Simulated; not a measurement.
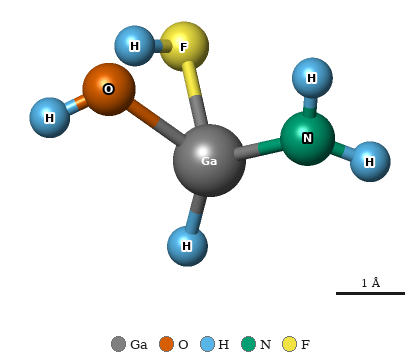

The structure as given in the input (ball-and-stick view, seen at a tilt). Sticks mark near contacts. Bond lengths as drawn: F–Ga 2.16 Å, F–H 1.05 Å, Ga–H 1.55 Å, Ga–N 1.82 Å, Ga–O 1.91 Å, H–N 1.02 Å and H–O 0.97 Å.

# GaNH5OF: molecular dynamics (part 1 of 5)

System: GaNH5OF.
Method: RKS B3LYP-D4/def2-SVP.

It belongs to a series of runs on one base structure; here: dynamics from the highest image of the converged band.

The input
```yaml
crystal:
  periodic: [false, false, false]
  atoms:
    - { symbol: Ga, position_ang: [-0.037928, 0.203581, -0.103784] }
    - { symbol: O, position_ang: [0.093008, -0.10419, 1.777743] }
    - { symbol: H, position_ang: [-0.673997, -0.496649, 2.214208] }
    - { symbol: "N", position_ang: [1.553956, -0.182267, -0.892166] }
    - { symbol: H, position_ang: [2.40815, -0.123412, -0.344895] }
    - { symbol: H, position_ang: [1.731031, 0.063412, -1.861186] }
    - { symbol: H, position_ang: [-1.459593, 0.196398, -0.726342] }
    - { symbol: F, position_ang: [0.100995, 2.053873, 0.997849] }
    - { symbol: H, position_ang: [0.096477, 1.262253, 1.688872] }
basis:
  gaussian: { orbitals: def2-SVP }
hamiltonian:
  xc: b3lyp
  dispersion: d4
md:
  timestep: 0.5
  n_steps: 200
  ensemble: nve
  temperature: 300.0
  initial_velocities: maxwell_boltzmann
  seed: 5646
```

Run on 2 threads of Intel Xeon @ 2.50GHz (Skylake/Cascade Lake), 32 GiB of memory available, shared host.

Launched with:
```bash
dft run input.yaml --threads 2 --pin off --max-ram 3072MiB --backend cpu --events-out ev --progress --plain --runs-dir out
```

Output
```
Engine: dft, x86_64-unknown-linux-gnu
Functional definition: B3LYP
  parameter a0 = 0.2
  parameter ax = 0.72
  parameter ac = 0.81
  exchange = (1 - a0 - ax)*slater_x + ax*b88_x + a0*exact_x
  correlation = (1 - ac)*vwn_rpa_c + ac*lyp_c
1051 factors; integrals over basis functions are off by at most 4.7e-4 eV
mean field evaluation 1: about -58693.1947 eV, gradient 8.1e1 eV
mean field evaluation 2: about -58661.9981 eV, gradient 1.4e2 eV
mean field evaluation 4: about -58704.6301 eV, gradient 1.0e1 eV
mean field evaluation 8: about -58704.7894 eV, gradient 1.9e-1 eV
mean field evaluation 16: about -58704.7895 eV, gradient 1.1e-5 eV
mean field -58704.78950113 eV, -2157.3612226311 hartree, gradient 1.1e-5 eV, S^2 0.000000; 0 other end points of the search recorded, 0 dependent functions left out
the calculation of the forces begins
reference -58704.78974457 eV, -2157.3612315772 hartree; 30, 30 occupied and 69, 69 virtual orbitals, 1051 factors
md step     0: t =     0.00 fs  T =   300.0 K  F+E_penalty+E_count = -58705.02352159 eV  E_kin = 0.271446 eV  conserved = -58704.75207560 eV  (27 SCF iters)
these checks for a lower state are left out or cut short: starts, cluster_reference, orbital_swaps, neighbouring_geometries, increment
1051 factors; integrals over basis functions are off by at most 4.7e-4 eV
mean field -58704.78623482 eV, -2157.3611025964 hartree, gradient 6.4e-5 eV, S^2 0.000000; 0 other end points of the search recorded, 0 dependent functions left out
the calculation of the forces begins
reference -58704.78647832 eV, -2157.3611115448 hartree; 30, 30 occupied and 69, 69 virtual orbitals, 1051 factors
md step     1: t =     0.50 fs  T =   296.4 K  F+E_penalty+E_count = -58705.02016363 eV  E_kin = 0.268146 eV  conserved = -58704.75201747 eV  (28 SCF iters, 3 dispersion substeps)
[... from here on the SCF iterations and repeated set-up lines of each step are left out, up to the last step ...]
md step     2: t =     1.00 fs  T =   286.7 K  F+E_penalty+E_count = -58705.01123854 eV  E_kin = 0.259411 eV  conserved = -58704.75182801 eV  (28 SCF iters, 3 dispersion substeps)
md step     3: t =     1.50 fs  T =   274.3 K  F+E_penalty+E_count = -58704.99974254 eV  E_kin = 0.248149 eV  conserved = -58704.75159314 eV  (28 SCF iters, 3 dispersion substeps)
md step     4: t =     2.00 fs  T =   262.9 K  F+E_penalty+E_count = -58704.98934575 eV  E_kin = 0.237920 eV  conserved = -58704.75142568 eV  (28 SCF iters, 3 dispersion substeps)
md step     5: t =     2.50 fs  T =   255.6 K  F+E_penalty+E_count = -58704.98265538 eV  E_kin = 0.231250 eV  conserved = -58704.75140576 eV  (28 SCF iters, 3 dispersion substeps)
md step     6: t =     3.00 fs  T =   252.5 K  F+E_penalty+E_count = -58704.97999655 eV  E_kin = 0.228464 eV  conserved = -58704.75153303 eV  (28 SCF iters, 3 dispersion substeps)
md step     7: t =     3.50 fs  T =   251.6 K  F+E_penalty+E_count = -58704.97940110 eV  E_kin = 0.227669 eV  conserved = -58704.75173162 eV  (28 SCF iters, 3 dispersion substeps)
md step     8: t =     4.00 fs  T =   249.6 K  F+E_penalty+E_count = -58704.97777125 eV  E_kin = 0.225877 eV  conserved = -58704.75189397 eV  (28 SCF iters, 3 dispersion substeps)
md step     9: t =     4.50 fs  T =   243.8 K  F+E_penalty+E_count = -58704.97253907 eV  E_kin = 0.220601 eV  conserved = -58704.75193814 eV  (28 SCF iters, 3 dispersion substeps)
md step    10: t =     5.00 fs  T =   233.3 K  F+E_penalty+E_count = -58704.96295726 eV  E_kin = 0.211116 eV  conserved = -58704.75184164 eV  (27 SCF iters, 3 dispersion substeps)
md step    11: t =     5.50 fs  T =   219.7 K  F+E_penalty+E_count = -58704.95046624 eV  E_kin = 0.198819 eV  conserved = -58704.75164754 eV  (28 SCF iters, 3 dispersion substeps)
md step    12: t =     6.00 fs  T =   206.2 K  F+E_penalty+E_count = -58704.93803213 eV  E_kin = 0.186587 eV  conserved = -58704.75144496 eV  (27 SCF iters, 3 dispersion substeps)
md step    13: t =     6.50 fs  T =   196.1 K  F+E_penalty+E_count = -58704.92876662 eV  E_kin = 0.177438 eV  conserved = -58704.75132905 eV  (27 SCF iters, 3 dispersion substeps)
md step    14: t =     7.00 fs  T =   191.3 K  F+E_penalty+E_count = -58704.92445363 eV  E_kin = 0.173098 eV  conserved = -58704.75135534 eV  (27 SCF iters, 3 dispersion substeps)
md step    15: t =     7.50 fs  T =   191.4 K  F+E_penalty+E_count = -58704.92469127 eV  E_kin = 0.173180 eV  conserved = -58704.75151123 eV  (28 SCF iters, 3 dispersion substeps)
md step    16: t =     8.00 fs  T =   193.8 K  F+E_penalty+E_count = -58704.92707876 eV  E_kin = 0.175354 eV  conserved = -58704.75172462 eV  (28 SCF iters, 3 dispersion substeps)
md step    17: t =     8.50 fs  T =   195.0 K  F+E_penalty+E_count = -58704.92832799 eV  E_kin = 0.176427 eV  conserved = -58704.75190060 eV  (27 SCF iters, 3 dispersion substeps)
md step    18: t =     9.00 fs  T =   192.0 K  F+E_penalty+E_count = -58704.92573392 eV  E_kin = 0.173769 eV  conserved = -58704.75196484 eV  (28 SCF iters, 3 dispersion substeps)
md step    19: t =     9.50 fs  T =   184.0 K  F+E_penalty+E_count = -58704.91833708 eV  E_kin = 0.166445 eV  conserved = -58704.75189169 eV  (27 SCF iters, 3 dispersion substeps)
md step    20: t =    10.00 fs  T =   172.0 K  F+E_penalty+E_count = -58704.90731743 eV  E_kin = 0.155603 eV  conserved = -58704.75171470 eV  (27 SCF iters, 3 dispersion substeps)
md step    21: t =    10.50 fs  T =   159.1 K  F+E_penalty+E_count = -58704.89545387 eV  E_kin = 0.143937 eV  conserved = -58704.75151694 eV  (27 SCF iters, 3 dispersion substeps)
md step    22: t =    11.00 fs  T =   148.6 K  F+E_penalty+E_count = -58704.88582151 eV  E_kin = 0.134424 eV  conserved = -58704.75139723 eV  (27 SCF iters, 3 dispersion substeps)
md step    23: t =    11.50 fs  T =   142.4 K  F+E_penalty+E_count = -58704.88026977 eV  E_kin = 0.128851 eV  conserved = -58704.75141910 eV  (28 SCF iters, 3 dispersion substeps)
md step    24: t =    12.00 fs  T =   140.2 K  F+E_penalty+E_count = -58704.87846035 eV  E_kin = 0.126890 eV  conserved = -58704.75157081 eV  (27 SCF iters, 3 dispersion substeps)
md step    25: t =    12.50 fs  T =   139.6 K  F+E_penalty+E_count = -58704.87805264 eV  E_kin = 0.126284 eV  conserved = -58704.75176897 eV  (27 SCF iters, 3 dispersion substeps)
md step    26: t =    13.00 fs  T =   137.1 K  F+E_penalty+E_count = -58704.87598263 eV  E_kin = 0.124078 eV  conserved = -58704.75190505 eV  (28 SCF iters, 3 dispersion substeps)
md step    27: t =    13.50 fs  T =   130.7 K  F+E_penalty+E_count = -58704.87012967 eV  E_kin = 0.118225 eV  conserved = -58704.75190513 eV  (28 SCF iters, 3 dispersion substeps)
md step    28: t =    14.00 fs  T =   120.1 K  F+E_penalty+E_count = -58704.86046193 eV  E_kin = 0.108695 eV  conserved = -58704.75176681 eV  (28 SCF iters, 3 dispersion substeps)
md step    29: t =    14.50 fs  T =   107.8 K  F+E_penalty+E_count = -58704.84908501 eV  E_kin = 0.097528 eV  conserved = -58704.75155726 eV  (27 SCF iters, 3 dispersion substeps)
md step    30: t =    15.00 fs  T =    97.1 K  F+E_penalty+E_count = -58704.83921676 eV  E_kin = 0.087841 eV  conserved = -58704.75137601 eV  (25 SCF iters, 3 dispersion substeps)
md step    31: t =    15.50 fs  T =    91.0 K  F+E_penalty+E_count = -58704.83366024 eV  E_kin = 0.082358 eV  conserved = -58704.75130190 eV  (24 SCF iters, 3 dispersion substeps)
md step    32: t =    16.00 fs  T =    90.9 K  F+E_penalty+E_count = -58704.83358037 eV  E_kin = 0.082225 eV  conserved = -58704.75135574 eV  (23 SCF iters, 3 dispersion substeps)
md step    33: t =    16.50 fs  T =    95.8 K  F+E_penalty+E_count = -58704.83816155 eV  E_kin = 0.086662 eV  conserved = -58704.75149940 eV  (24 SCF iters, 3 dispersion substeps)
md step    34: t =    17.00 fs  T =   103.3 K  F+E_penalty+E_count = -58704.84517762 eV  E_kin = 0.093513 eV  conserved = -58704.75166489 eV  (24 SCF iters, 3 dispersion substeps)
md step    35: t =    17.50 fs  T =   110.8 K  F+E_penalty+E_count = -58704.85204469 eV  E_kin = 0.100256 eV  conserved = -58704.75178870 eV  (28 SCF iters, 3 dispersion substeps)
md step    36: t =    18.00 fs  T =   116.0 K  F+E_penalty+E_count = -58704.85683394 eV  E_kin = 0.105004 eV  conserved = -58704.75183036 eV  (28 SCF iters, 3 dispersion substeps)
md step    37: t =    18.50 fs  T =   118.4 K  F+E_penalty+E_count = -58704.85892344 eV  E_kin = 0.107144 eV  conserved = -58704.75177895 eV  (28 SCF iters, 3 dispersion substeps)
md step    38: t =    19.00 fs  T =   118.8 K  F+E_penalty+E_count = -58704.85916481 eV  E_kin = 0.107508 eV  conserved = -58704.75165641 eV  (25 SCF iters, 3 dispersion substeps)
md step    39: t =    19.50 fs  T =   119.4 K  F+E_penalty+E_count = -58704.85951366 eV  E_kin = 0.107996 eV  conserved = -58704.75151741 eV  (25 SCF iters, 3 dispersion substeps)
md step    40: t =    20.00 fs  T =   122.4 K  F+E_penalty+E_count = -58704.86214457 eV  E_kin = 0.110708 eV  conserved = -58704.75143641 eV  (28 SCF iters, 3 dispersion substeps)
md step    41: t =    20.50 fs  T =   129.1 K  F+E_penalty+E_count = -58704.86829675 eV  E_kin = 0.116826 eV  conserved = -58704.75147077 eV  (25 SCF iters, 3 dispersion substeps)
md step    42: t =    21.00 fs  T =   139.0 K  F+E_penalty+E_count = -58704.87741739 eV  E_kin = 0.125798 eV  conserved = -58704.75161903 eV  (25 SCF iters, 3 dispersion substeps)
md step    43: t =    21.50 fs  T =   149.6 K  F+E_penalty+E_count = -58704.88721242 eV  E_kin = 0.135402 eV  conserved = -58704.75181004 eV  (27 SCF iters, 3 dispersion substeps)
md step    44: t =    22.00 fs  T =   157.8 K  F+E_penalty+E_count = -58704.89474028 eV  E_kin = 0.142798 eV  conserved = -58704.75194200 eV  (27 SCF iters, 3 dispersion substeps)
md step    45: t =    22.50 fs  T =   161.4 K  F+E_penalty+E_count = -58704.89795810 eV  E_kin = 0.146012 eV  conserved = -58704.75194616 eV  (27 SCF iters, 3 dispersion substeps)
md step    46: t =    23.00 fs  T =   160.2 K  F+E_penalty+E_count = -58704.89676836 eV  E_kin = 0.144940 eV  conserved = -58704.75182827 eV  (28 SCF iters, 3 dispersion substeps)
md step    47: t =    23.50 fs  T =   156.1 K  F+E_penalty+E_count = -58704.89294472 eV  E_kin = 0.141286 eV  conserved = -58704.75165900 eV  (28 SCF iters, 3 dispersion substeps)
md step    48: t =    24.00 fs  T =   152.0 K  F+E_penalty+E_count = -58704.88907140 eV  E_kin = 0.137547 eV  conserved = -58704.75152481 eV  (24 SCF iters, 3 dispersion substeps)
md step    49: t =    24.50 fs  T =   150.0 K  F+E_penalty+E_count = -58704.88722465 eV  E_kin = 0.135747 eV  conserved = -58704.75147780 eV  (23 SCF iters, 3 dispersion substeps)
md step    50: t =    25.00 fs  T =   151.0 K  F+E_penalty+E_count = -58704.88815131 eV  E_kin = 0.136633 eV  conserved = -58704.75151812 eV  (24 SCF iters, 3 dispersion substeps)
md step    51: t =    25.50 fs  T =   154.3 K  F+E_penalty+E_count = -58704.89123430 eV  E_kin = 0.139624 eV  conserved = -58704.75161025 eV  (24 SCF iters, 3 dispersion substeps)
md step    52: t =    26.00 fs  T =   158.4 K  F+E_penalty+E_count = -58704.89502619 eV  E_kin = 0.143316 eV  conserved = -58704.75170977 eV  (24 SCF iters, 3 dispersion substeps)
md step    53: t =    26.50 fs  T =   161.5 K  F+E_penalty+E_count = -58704.89795010 eV  E_kin = 0.146169 eV  conserved = -58704.75178062 eV  (28 SCF iters, 3 dispersion substeps)
md step    54: t =    27.00 fs  T =   162.6 K  F+E_penalty+E_count = -58704.89889447 eV  E_kin = 0.147096 eV  conserved = -58704.75179811 eV  (27 SCF iters, 3 dispersion substeps)
md step    55: t =    27.50 fs  T =   161.2 K  F+E_penalty+E_count = -58704.89761571 eV  E_kin = 0.145865 eV  conserved = -58704.75175112 eV  (28 SCF iters, 3 dispersion substeps)
md step    56: t =    28.00 fs  T =   158.3 K  F+E_penalty+E_count = -58704.89489887 eV  E_kin = 0.143249 eV  conserved = -58704.75165010 eV  (25 SCF iters, 3 dispersion substeps)
md step    57: t =    28.50 fs  T =   155.6 K  F+E_penalty+E_count = -58704.89235895 eV  E_kin = 0.140823 eV  conserved = -58704.75153553 eV  (25 SCF iters, 3 dispersion substeps)
md step    58: t =    29.00 fs  T =   155.1 K  F+E_penalty+E_count = -58704.89178338 eV  E_kin = 0.140313 eV  conserved = -58704.75146989 eV  (23 SCF iters, 3 dispersion substeps)
md step    59: t =    29.50 fs  T =   157.7 K  F+E_penalty+E_count = -58704.89417309 eV  E_kin = 0.142670 eV  conserved = -58704.75150282 eV  (24 SCF iters, 3 dispersion substeps)
md step    60: t =    30.00 fs  T =   162.9 K  F+E_penalty+E_count = -58704.89901013 eV  E_kin = 0.147380 eV  conserved = -58704.75162983 eV  (25 SCF iters, 3 dispersion substeps)
md step    61: t =    30.50 fs  T =   168.6 K  F+E_penalty+E_count = -58704.90434781 eV  E_kin = 0.152563 eV  conserved = -58704.75178459 eV  (28 SCF iters, 3 dispersion substeps)
md step    62: t =    31.00 fs  T =   172.3 K  F+E_penalty+E_count = -58704.90781941 eV  E_kin = 0.155939 eV  conserved = -58704.75188045 eV  (27 SCF iters, 3 dispersion substeps)
md step    63: t =    31.50 fs  T =   172.5 K  F+E_penalty+E_count = -58704.90793652 eV  E_kin = 0.156065 eV  conserved = -58704.75187176 eV  (28 SCF iters, 3 dispersion substeps)
md step    64: t =    32.00 fs  T =   169.1 K  F+E_penalty+E_count = -58704.90478441 eV  E_kin = 0.153004 eV  conserved = -58704.75178056 eV  (28 SCF iters, 3 dispersion substeps)
md step    65: t =    32.50 fs  T =   163.6 K  F+E_penalty+E_count = -58704.89971334 eV  E_kin = 0.148043 eV  conserved = -58704.75167084 eV  (27 SCF iters, 3 dispersion substeps)
md step    66: t =    33.00 fs  T =   157.8 K  F+E_penalty+E_count = -58704.89439123 eV  E_kin = 0.142792 eV  conserved = -58704.75159900 eV  (28 SCF iters, 3 dispersion substeps)
md step    67: t =    33.50 fs  T =   152.9 K  F+E_penalty+E_count = -58704.88994182 eV  E_kin = 0.138358 eV  conserved = -58704.75158361 eV  (28 SCF iters, 3 dispersion substeps)
md step    68: t =    34.00 fs  T =   149.2 K  F+E_penalty+E_count = -58704.88663186 eV  E_kin = 0.135022 eV  conserved = -58704.75161019 eV  (28 SCF iters, 3 dispersion substeps)
md step    69: t =    34.50 fs  T =   146.3 K  F+E_penalty+E_count = -58704.88406543 eV  E_kin = 0.132412 eV  conserved = -58704.75165348 eV  (27 SCF iters, 3 dispersion substeps)
md step    70: t =    35.00 fs  T =   143.5 K  F+E_penalty+E_count = -58704.88156610 eV  E_kin = 0.129872 eV  conserved = -58704.75169421 eV  (27 SCF iters, 3 dispersion substeps)
md step    71: t =    35.50 fs  T =   140.1 K  F+E_penalty+E_count = -58704.87849204 eV  E_kin = 0.126771 eV  conserved = -58704.75172099 eV  (28 SCF iters, 3 dispersion substeps)
md step    72: t =    36.00 fs  T =   135.6 K  F+E_penalty+E_count = -58704.87443808 eV  E_kin = 0.122714 eV  conserved = -58704.75172430 eV  (28 SCF iters, 3 dispersion substeps)
md step    73: t =    36.50 fs  T =   130.1 K  F+E_penalty+E_count = -58704.86939594 eV  E_kin = 0.117701 eV  conserved = -58704.75169454 eV  (27 SCF iters, 3 dispersion substeps)
md step    74: t =    37.00 fs  T =   124.1 K  F+E_penalty+E_count = -58704.86389390 eV  E_kin = 0.112265 eV  conserved = -58704.75162891 eV  (25 SCF iters, 3 dispersion substeps)
md step    75: t =    37.50 fs  T =   118.8 K  F+E_penalty+E_count = -58704.85900633 eV  E_kin = 0.107462 eV  conserved = -58704.75154438 eV  (25 SCF iters, 3 dispersion substeps)
md step    76: t =    38.00 fs  T =   115.6 K  F+E_penalty+E_count = -58704.85606558 eV  E_kin = 0.104587 eV  conserved = -58704.75147895 eV  (25 SCF iters, 3 dispersion substeps)
md step    77: t =    38.50 fs  T =   115.6 K  F+E_penalty+E_count = -58704.85607401 eV  E_kin = 0.104602 eV  conserved = -58704.75147201 eV  (25 SCF iters, 3 dispersion substeps)
md step    78: t =    39.00 fs  T =   118.9 K  F+E_penalty+E_count = -58704.85911843 eV  E_kin = 0.107586 eV  conserved = -58704.75153275 eV  (28 SCF iters, 3 dispersion substeps)
md step    79: t =    39.50 fs  T =   124.5 K  F+E_penalty+E_count = -58704.86423957 eV  E_kin = 0.112610 eV  conserved = -58704.75162965 eV  (28 SCF iters, 3 dispersion substeps)
md step    80: t =    40.00 fs  T =   130.6 K  F+E_penalty+E_count = -58704.86991926 eV  E_kin = 0.118208 eV  conserved = -58704.75171099 eV  (28 SCF iters, 3 dispersion substeps)
md step    81: t =    40.50 fs  T =   136.1 K  F+E_penalty+E_count = -58704.87485337 eV  E_kin = 0.123109 eV  conserved = -58704.75174468 eV  (28 SCF iters, 3 dispersion substeps)
md step    82: t =    41.00 fs  T =   140.0 K  F+E_penalty+E_count = -58704.87844957 eV  E_kin = 0.126715 eV  conserved = -58704.75173449 eV  (28 SCF iters, 3 dispersion substeps)
md step    83: t =    41.50 fs  T =   142.7 K  F+E_penalty+E_count = -58704.88080423 eV  E_kin = 0.129100 eV  conserved = -58704.75170413 eV  (28 SCF iters, 3 dispersion substeps)
md step    84: t =    42.00 fs  T =   144.4 K  F+E_penalty+E_count = -58704.88236670 eV  E_kin = 0.130693 eV  conserved = -58704.75167368 eV  (28 SCF iters, 3 dispersion substeps)
md step    85: t =    42.50 fs  T =   145.9 K  F+E_penalty+E_count = -58704.88362996 eV  E_kin = 0.131979 eV  conserved = -58704.75165101 eV  (28 SCF iters, 3 dispersion substeps)
md step    86: t =    43.00 fs  T =   147.4 K  F+E_penalty+E_count = -58704.88498392 eV  E_kin = 0.133345 eV  conserved = -58704.75163882 eV  (27 SCF iters, 3 dispersion substeps)
md step    87: t =    43.50 fs  T =   149.2 K  F+E_penalty+E_count = -58704.88665324 eV  E_kin = 0.135012 eV  conserved = -58704.75164098 eV  (28 SCF iters, 3 dispersion substeps)
md step    88: t =    44.00 fs  T =   151.4 K  F+E_penalty+E_count = -58704.88862799 eV  E_kin = 0.136966 eV  conserved = -58704.75166221 eV  (27 SCF iters, 3 dispersion substeps)
md step    89: t =    44.50 fs  T =   153.5 K  F+E_penalty+E_count = -58704.89059739 eV  E_kin = 0.138896 eV  conserved = -58704.75170097 eV  (28 SCF iters, 3 dispersion substeps)
md step    90: t =    45.00 fs  T =   155.0 K  F+E_penalty+E_count = -58704.89198197 eV  E_kin = 0.140238 eV  conserved = -58704.75174440 eV  (28 SCF iters, 3 dispersion substeps)
md step    91: t =    45.50 fs  T =   155.1 K  F+E_penalty+E_count = -58704.89213964 eV  E_kin = 0.140370 eV  conserved = -58704.75176947 eV  (27 SCF iters, 3 dispersion substeps)
md step    92: t =    46.00 fs  T =   153.6 K  F+E_penalty+E_count = -58704.89071826 eV  E_kin = 0.138964 eV  conserved = -58704.75175404 eV  (28 SCF iters, 3 dispersion substeps)
md step    93: t =    46.50 fs  T =   150.6 K  F+E_penalty+E_count = -58704.88798301 eV  E_kin = 0.136290 eV  conserved = -58704.75169340 eV  (28 SCF iters, 3 dispersion substeps)
md step    94: t =    47.00 fs  T =   147.3 K  F+E_penalty+E_count = -58704.88487080 eV  E_kin = 0.133260 eV  conserved = -58704.75161049 eV  (28 SCF iters, 3 dispersion substeps)
md step    95: t =    47.50 fs  T =   144.9 K  F+E_penalty+E_count = -58704.88263211 eV  E_kin = 0.131086 eV  conserved = -58704.75154656 eV  (28 SCF iters, 3 dispersion substeps)
md step    96: t =    48.00 fs  T =   144.4 K  F+E_penalty+E_count = -58704.88221312 eV  E_kin = 0.130679 eV  conserved = -58704.75153405 eV  (28 SCF iters, 3 dispersion substeps)
md step    97: t =    48.50 fs  T =   146.1 K  F+E_penalty+E_count = -58704.88377797 eV  E_kin = 0.132205 eV  conserved = -58704.75157262 eV  (27 SCF iters, 3 dispersion substeps)
md step    98: t =    49.00 fs  T =   149.3 K  F+E_penalty+E_count = -58704.88670206 eV  E_kin = 0.135067 eV  conserved = -58704.75163484 eV  (28 SCF iters, 3 dispersion substeps)
md step    99: t =    49.50 fs  T =   152.8 K  F+E_penalty+E_count = -58704.88998735 eV  E_kin = 0.138300 eV  conserved = -58704.75168686 eV  (28 SCF iters, 3 dispersion substeps)
md step   100: t =    50.00 fs  T =   155.9 K  F+E_penalty+E_count = -58704.89278244 eV  E_kin = 0.141074 eV  conserved = -58704.75170863 eV  (27 SCF iters, 3 dispersion substeps)
md step   101: t =    50.50 fs  T =   158.1 K  F+E_penalty+E_count = -58704.89471356 eV  E_kin = 0.143017 eV  conserved = -58704.75169681 eV  (27 SCF iters, 3 dispersion substeps)
md step   102: t =    51.00 fs  T =   159.5 K  F+E_penalty+E_count = -58704.89594992 eV  E_kin = 0.144289 eV  conserved = -58704.75166124 eV  (28 SCF iters, 3 dispersion substeps)
md step   103: t =    51.50 fs  T =   160.7 K  F+E_penalty+E_count = -58704.89705467 eV  E_kin = 0.145435 eV  conserved = -58704.75161926 eV  (27 SCF iters, 3 dispersion substeps)
```
